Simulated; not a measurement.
# Band gap in an electric field: 1T-SbSI monolayer

Runs of 1T-SbSI monolayer, by PBE; each point is a run of its own. Spin–orbit coupling is left out.

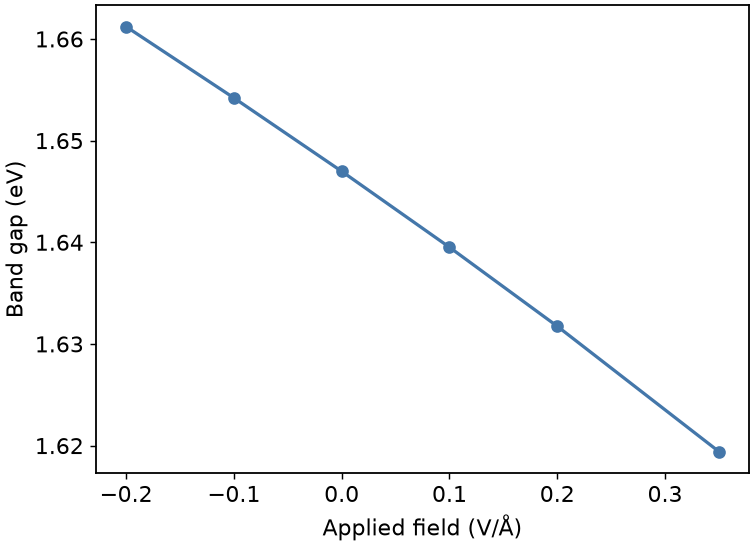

Without a field the gap is 1.65 eV; at 0.35 V/Å it is 1.62 eV.

| Applied field (V/Å) | Band gap (eV) |
| --- | --- |
| −0.2 | 1.66 |
| −0.1 | 1.65 |
| 0 | 1.65 |
| 0.1 | 1.64 |
| 0.2 | 1.63 |
| 0.35 | 1.62 |

Values given without a source come from calculations.

Wall times in the study that this comes from, which may hold more runs than are used here (PBE-D3(BJ), SbSI, 3 atoms, k-mesh 12×12×1, cutoff 420 eV), all on 4 threads of Arm Neoverse V2, shared host:

| run | runs | wall time |
| --- | --- | --- |
| SCF, bands and DOS | 2 | 11 to 12 s each |
| SCF and bands | 4 | 7.7 to 8.2 s each |
